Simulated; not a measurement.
**Nudged elastic band, with input and output: AlHCl$_{3}$F**

AlHCl$_{3}$F, computed with UKS BLYP-D4/cc-pVDZ.

It belongs to a series of runs on one base structure; here: band between the two ends. Figures and captions count atoms from 1; the log counts them from 0 in places.

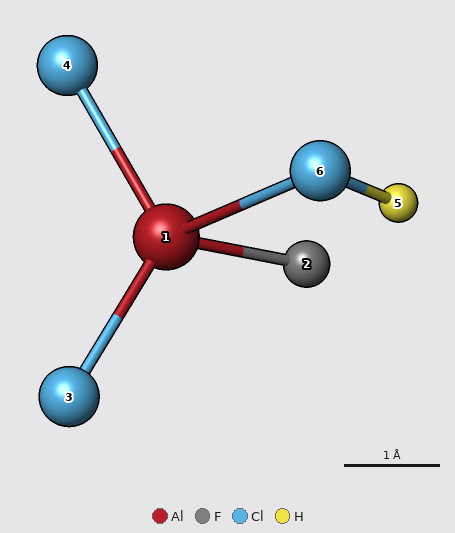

The starting structure (ball-and-stick view, seen at a tilt; atoms are numbered from 1 in the order of the input). Sticks mark near contacts. Bond lengths as drawn: Al–Cl 2.13 to 2.63 Å, Al–F 1.72 Å and Cl–H 1.32 Å.

## The input
```yaml
crystal:
  periodic: [false, false, false]
  atoms:
    - { symbol: Al, position_ang: [-0.544418, -0.395357, 0.272685] }
    - { symbol: F, position_ang: [-1.058363, 1.166333, -0.222131] }
    - { symbol: Cl, position_ang: [-0.94756, -2.028806, -1.028558] }
    - { symbol: Cl, position_ang: [-0.208553, -0.715926, 2.348359] }
    - { symbol: H, position_ang: [0.975361, 1.498587, -0.794345] }
    - { symbol: Cl, position_ang: [1.783633, 0.475068, -0.57611] }
magnetization:
  spin_polarized: true
basis:
  gaussian: { orbitals: cc-pVDZ }
hamiltonian:
  xc: blyp
  dispersion: d4
neb:
  order_check: false
  images: 6
  f_tol: 0.05
  max_iterations: 60
  climbing: false
  final_atoms:
    - { symbol: Al, position_ang: [-0.03227797, -0.55164409, 0.22126516] }
    - { symbol: F, position_ang: [-0.69620887, 1.28405235, -0.34801156] }
    - { symbol: Cl, position_ang: [-1.05793411, -1.90828597, -1.05499366] }
    - { symbol: Cl, position_ang: [-0.31623848, -0.59298279, 2.32819483] }
    - { symbol: H, position_ang: [0.21000069, 1.53493293, -0.63982924] }
    - { symbol: Cl, position_ang: [1.89275874, 0.23382657, -0.50672553] }
  initial_path:
    images:
      - { positions_ang: [[-0.544418, -0.395357, 0.272685], [-1.058363, 1.166333, -0.222131], [-0.94756, -2.028806, -1.028558], [-0.208553, -0.715926, 2.348359], [0.975361, 1.498587, -0.794345], [1.783633, 0.475068, -0.57611]] }
      - { positions_ang: [[-0.47552375, -0.46554629, 0.28602788], [-0.97863319, 1.20738931, -0.25560563], [-0.95684204, -1.98079879, -1.05730248], [-0.2142659, -0.66247655, 2.3418778], [0.80833358, 1.44277366, -0.73886009], [1.8170313, 0.45855765, -0.57623748]] }
      - { positions_ang: [[-0.4066295, -0.53573557, 0.29937076], [-0.89890338, 1.24844563, -0.28908025], [-0.96612408, -1.93279158, -1.08604696], [-0.21997881, -0.6090271, 2.33539659], [0.64130616, 1.38696032, -0.68337519], [1.8504296, 0.44204729, -0.57636495]] }
      - { positions_ang: [[-0.33773524, -0.60592486, 0.31271364], [-0.81917356, 1.28950194, -0.32255488], [-0.97540612, -1.88478436, -1.11479145], [-0.22569171, -0.55557765, 2.32891539], [0.47427874, 1.33114699, -0.62789028], [1.88382789, 0.42553694, -0.57649243]] }
      - { positions_ang: [[-0.26457238, -0.62825158, 0.30536795], [-0.76743726, 1.30631899, -0.34053781], [-0.99117385, -1.86756722, -1.11856797], [-0.24107535, -0.53801433, 2.3260348], [0.36494156, 1.33633926, -0.6058166], [1.89941729, 0.39107388, -0.56658036]] }
      - { positions_ang: [[-0.18714091, -0.60271575, 0.27733369], [-0.74369446, 1.29889678, -0.34302906], [-1.01342727, -1.88114013, -1.09737653], [-0.26612972, -0.55633715, 2.32675481], [0.3132946, 1.40253715, -0.61715415], [1.89719777, 0.33865811, -0.54662875]] }
      - { positions_ang: [[-0.10970944, -0.57717992, 0.24929943], [-0.71995167, 1.29147456, -0.34552031], [-1.03568069, -1.89471305, -1.0761851], [-0.2911841, -0.57465997, 2.32747482], [0.26164764, 1.46873504, -0.62849169], [1.89497826, 0.28624234, -0.52667714]] }
      - { positions_ang: [[-0.03227797, -0.55164409, 0.22126516], [-0.69620887, 1.28405235, -0.34801156], [-1.05793411, -1.90828597, -1.05499366], [-0.31623848, -0.59298279, 2.32819483], [0.21000069, 1.53493293, -0.63982924], [1.89275874, 0.23382657, -0.50672553]] }
```

Launch command:
```bash
dft run input.yaml --threads 2 --pin off --max-ram 3072MiB --backend cpu --events-out ev --progress --plain --runs-dir out
```

## Output
```
Engine: dft, x86_64-unknown-linux-gnu
Functional definition: BLYP
  parameter beta = 0.0042
  parameter a = 0.04918
  parameter b = 0.132
  parameter c = 0.2533
  parameter d = 0.349
  exchange = b88_x(beta = beta)
  correlation = lyp_c(a = a, b = b, c = c, d = d)
1239 factors; their error is unknown
mean field evaluation 1: about -46900.6088 eV, gradient 3.0e1 eV
mean field evaluation 2: about -46885.4672 eV, gradient 7.5e1 eV
mean field evaluation 4: about -46903.8218 eV, gradient 3.0e0 eV
mean field evaluation 8: about -46903.8653 eV, gradient 4.0e-2 eV
mean field evaluation 16: about -46903.7806 eV, gradient 2.4e-5 eV
mean field -46903.78064844 eV, -1723.6821463059 hartree, gradient 2.4e-5 eV, S^2 0.000000; 0 other end points of the search recorded, 0 dependent functions left out
the calculation of the forces begins
reference -46903.78099371 eV, -1723.6821589942 hartree; 37, 37 occupied and 54, 54 virtual orbitals, 1239 factors
1239 factors; their error is unknown
mean field -46903.82277704 eV, -1723.6836945033 hartree, gradient 3.6e-5 eV, S^2 0.000000; 0 other end points of the search recorded, 0 dependent functions left out
[... from here on the field's lines of each further geometry are left out, up to the last ...]
NEB iter   1: max|band force component| = 3.420e0 eV/Å  barrier→ = 0.7914 eV  barrier← = 0.8409 eV  Δτ_max = 0.2000 Å  (212 SCF iters)
NEB iter   2: max|band force component| = 1.967e0 eV/Å  barrier→ = 0.3825 eV  barrier← = 0.4320 eV  Δτ_max = 0.2000 Å  (181 SCF iters)
NEB iter   3: max|band force component| = 5.918e0 eV/Å  barrier→ = 0.7220 eV  barrier← = 0.7715 eV  Δτ_max = 0.0715 Å  (177 SCF iters)
NEB iter   4: max|band force component| = 3.677e0 eV/Å  barrier→ = 0.4758 eV  barrier← = 0.5253 eV  Δτ_max = 0.1987 Å  (164 SCF iters)
NEB iter   5: max|band force component| = 1.127e0 eV/Å  barrier→ = 0.0924 eV  barrier← = 0.1419 eV  Δτ_max = 0.0260 Å  (172 SCF iters)
NEB iter   6: max|band force component| = 4.599e-1 eV/Å  barrier→ = 0.0829 eV  barrier← = 0.1324 eV  Δτ_max = 0.0177 Å  (164 SCF iters)
NEB iter   7: max|band force component| = 8.455e-2 eV/Å  barrier→ = 0.0819 eV  barrier← = 0.1314 eV  Δτ_max = 0.0064 Å  (152 SCF iters)
the calculation of the forces begins
reference -46903.80518835 eV, -1723.6830481307 hartree; 37, 37 occupied and 54, 54 virtual orbitals, 1239 factors
1239 factors; their error is unknown
mean field -46903.69222631 eV, -1723.6788968523 hartree, gradient 1.0e-5 eV, S^2 0.000000; 1 other end points of the search recorded, 0 dependent functions left out
the calculation of the forces begins
reference -46903.69256647 eV, -1723.6789093532 hartree; 37, 37 occupied and 54, 54 virtual orbitals, 1239 factors
NEB iter   8: max|band force component| = 1.691e-2 eV/Å  barrier→ = 0.0818 eV  barrier← = 0.1313 eV  Δτ_max = 0.0000 Å  (298 SCF iters)
```

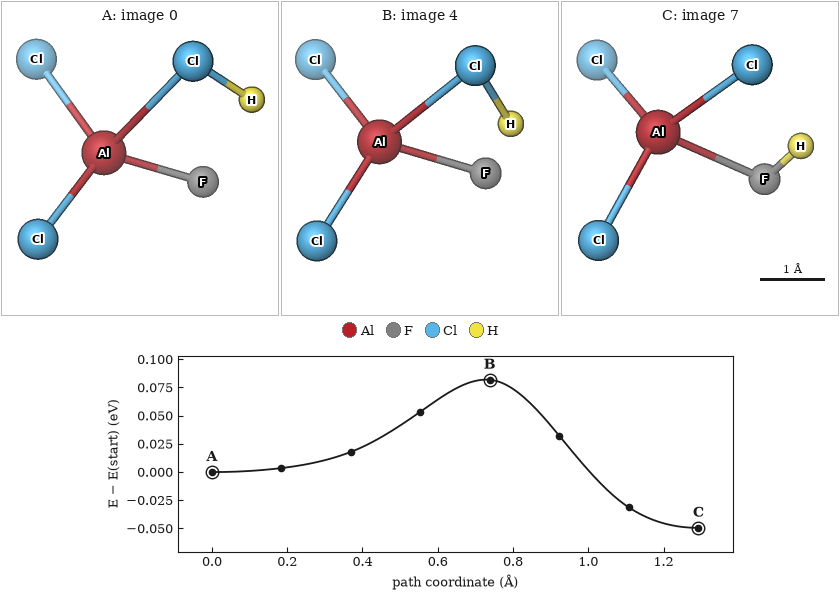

Images of the last band (counted from 0; ball-and-stick, seen at a tilt) above the energy along the path; the line is a cubic interpolation that uses the forces. The highest image is number 4, 0.082 eV above the start and 0.131 eV above the end; the end lies 0.049 eV below the start. The path is 1.29 Å long. The band converged in 8 iterations.

```
Total energy: -46904.08642981 eV, -1723.6933835640 hartree
Atom 0 at    -0.270268    -0.446442     0.232602 Å, force     0.012419    -0.004876    -0.000526 eV/Å
Atom 1 at    -0.733387     1.247198    -0.324122 Å, force     0.007328     0.009712    -0.005732 eV/Å
Atom 2 at    -1.004801    -1.961780    -1.057727 Å, force    -0.001549     0.001175     0.001234 eV/Å
Atom 3 at    -0.261068    -0.638538     2.345373 Å, force    -0.001568    -0.000015    -0.001151 eV/Å
Atom 4 at     0.496718     1.320875    -0.621972 Å, force    -0.020983     0.000300     0.004175 eV/Å
Atom 5 at     1.772905     0.478586    -0.574253 Å, force     0.004353    -0.006297     0.002000 eV/Å
Dipole moment:     0.160353     0.249910    -0.132284 e Å
this run last wrote the band of iteration 8 to [file]
```

## The last band as extended XYZ (Å, eV, eV/Å)
```
6
Properties=species:S:1:pos:R:3:forces:R:3 image=0 energy=-46904.16793
Al   -0.5444   -0.3954    0.2727   -0.0008  -0.0033   0.0004
F    -1.0584    1.1663   -0.2221   -0.0015   0.0095  -0.0022
Cl   -0.9476   -2.0288   -1.0286    0.0015  -0.0028  -0.0008
Cl   -0.2086   -0.7159    2.3484    0.0023  -0.0012   0.0013
H     0.9754    1.4986   -0.7943    0.0010  -0.0044   0.0006
Cl    1.7836    0.4751   -0.5761   -0.0024   0.0022   0.0008
6
Properties=species:S:1:pos:R:3:forces:R:3 image=1 energy=-46904.16441
Al   -0.5037   -0.3990    0.2652   -0.0119   0.0035   0.0014
F    -0.9738    1.1843   -0.2468   -0.0183  -0.0065   0.0056
Cl   -0.9553   -2.0157   -1.0378    0.0030  -0.0021   0.0034
Cl   -0.2141   -0.6992    2.3488    0.0020  -0.0049  -0.0009
H     0.8518    1.4295   -0.7423    0.0276   0.0123  -0.0105
Cl    1.7951    0.5000   -0.5872   -0.0023  -0.0023   0.0010
6
Properties=species:S:1:pos:R:3:forces:R:3 image=2 energy=-46904.15009
Al   -0.4458   -0.4068    0.2557   -0.0512   0.0220   0.0027
F    -0.8885    1.2004   -0.2720   -0.0615  -0.0164   0.0197
Cl   -0.9696   -1.9962   -1.0501    0.0102  -0.0144   0.0067
Cl   -0.2257   -0.6745    2.3498    0.0092  -0.0167   0.0012
H     0.7364    1.3617   -0.6905    0.0858   0.0255  -0.0288
Cl    1.7933    0.5153   -0.5930    0.0076   0.0000  -0.0015
6
Properties=species:S:1:pos:R:3:forces:R:3 image=3 energy=-46904.11452
Al   -0.3597   -0.4219    0.2427   -0.1159   0.0347   0.0119
F    -0.8080    1.2180   -0.2966   -0.0965  -0.0351   0.0345
Cl   -0.9867   -1.9772   -1.0567    0.0199  -0.0205   0.0020
Cl   -0.2421   -0.6534    2.3482    0.0208  -0.0196   0.0048
H     0.6192    1.3206   -0.6488    0.1605   0.0146  -0.0409
Cl    1.7774    0.5137   -0.5889    0.0112   0.0259  -0.0123
6
Properties=species:S:1:pos:R:3:forces:R:3 image=4 energy=-46904.08609
Al   -0.2703   -0.4464    0.2326    0.0124  -0.0049  -0.0005
F    -0.7334    1.2472   -0.3241    0.0073   0.0097  -0.0057
Cl   -1.0048   -1.9618   -1.0577   -0.0015   0.0012   0.0012
Cl   -0.2611   -0.6385    2.3454   -0.0016   0.0000  -0.0012
H     0.4967    1.3209   -0.6220   -0.0210   0.0003   0.0042
Cl    1.7729    0.4786   -0.5743    0.0044  -0.0063   0.0020
6
Properties=species:S:1:pos:R:3:forces:R:3 image=5 energy=-46904.13574
Al   -0.1841   -0.4802    0.2268    0.2045  -0.0809  -0.0128
F    -0.6856    1.2794   -0.3468    0.0907   0.0700  -0.0477
Cl   -1.0257   -1.9460   -1.0568   -0.0285   0.0257   0.0021
Cl   -0.2826   -0.6244    2.3420   -0.0301   0.0215  -0.0079
H     0.3825    1.3629   -0.6133   -0.2815   0.1009   0.0224
Cl    1.7956    0.4081   -0.5520    0.0449  -0.1371   0.0438
6
Properties=species:S:1:pos:R:3:forces:R:3 image=6 energy=-46904.19931
Al   -0.0980   -0.5203    0.2235    0.1074  -0.0490  -0.0038
F    -0.6812    1.2934   -0.3530   -0.0042   0.0144  -0.0052
Cl   -1.0453   -1.9271   -1.0556   -0.0161   0.0186   0.0012
Cl   -0.3031   -0.6085    2.3360   -0.0173   0.0150  -0.0073
H     0.2909    1.4390   -0.6226   -0.1160   0.0936  -0.0111
Cl    1.8368    0.3234   -0.5284    0.0462  -0.0926   0.0262
6
Properties=species:S:1:pos:R:3:forces:R:3 image=7 energy=-46904.21743
Al   -0.0323   -0.5516    0.2213    0.0070  -0.0087  -0.0015
F    -0.6962    1.2841   -0.3480    0.0001   0.0036   0.0041
Cl   -1.0579   -1.9083   -1.0550   -0.0017  -0.0015  -0.0026
Cl   -0.3162   -0.5930    2.3282    0.0002   0.0022   0.0022
H     0.2100    1.5349   -0.6398    0.0043   0.0019  -0.0065
Cl    1.8928    0.2338   -0.5067   -0.0099   0.0025   0.0043
```

## Key numbers

| quantity | value |
| --- | --- |
| outcome | converged |
| highest image above the start | 0.082 eV |
| highest image above the end | 0.131 eV |
| hardware | 2 threads of Intel Xeon (Granite Rapids), 16 GiB of memory available, shared host |
| wall time | 83 s (CPU time 2.7 min) |
| peak memory | 0.2 GiB |

## Notes

Whether the highest image is a saddle point, and of what order, was not checked.
